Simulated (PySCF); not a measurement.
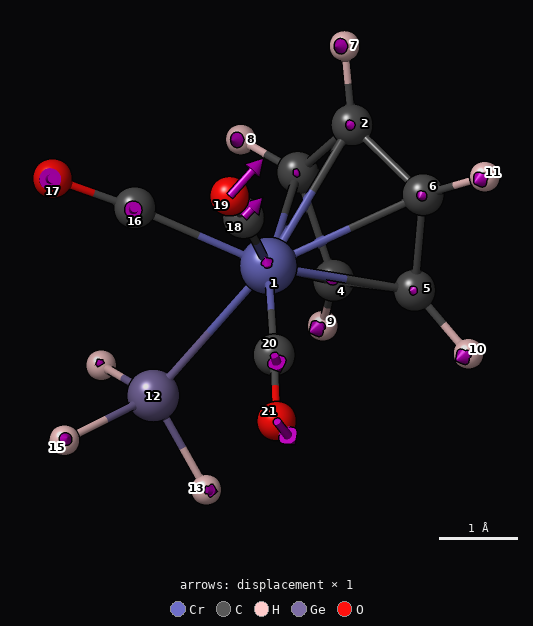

A relaxation of C8H8CrGeO3. The starting structure is drawn; purple arrows show the displacements, at their true length. The two geometries are superimposed by the best rigid fit.

Style: ball-and-stick. Shown from a free direction.

The start comes from GFN2-xTB. Its atoms were then displaced at random by about 0.03 Å.

Theory: PBE0-D3(BJ)/def2-SVP geometry optimisation, gas phase (PySCF). 

Question: Atoms of which element are displaced furthest, and by how much?

Answer: Oxygen: up to 0.69 Å, against 0.38 Å for carbon.

Question: What happened in the run?

Answer: The energy falls by 65.1 kcal/mol in 15 geometry steps. An O atom moves most after the best rigid fit: 0.69 Å. Largest moves by element: O 0.69 Å, C 0.38 Å, H 0.29 Å, Cr 0.16 Å, Ge 0.04 Å. Some distances before and after: C–C 1.865 → 2.390 Å, C–C 1.962 → 2.387 Å, Ge–H 1.431 → 1.549 Å, Cr–Ge 2.406 → 2.523 Å. Among the angles between lasting bonds that change: C–C–H 115.4° → 125.7°, Cr–C–H 136.3° → 126.8°, H–Ge–H 98.6° → 107.4°. The run took 8.9 min on 2 threads of AMD EPYC 7B13, on a shared host.
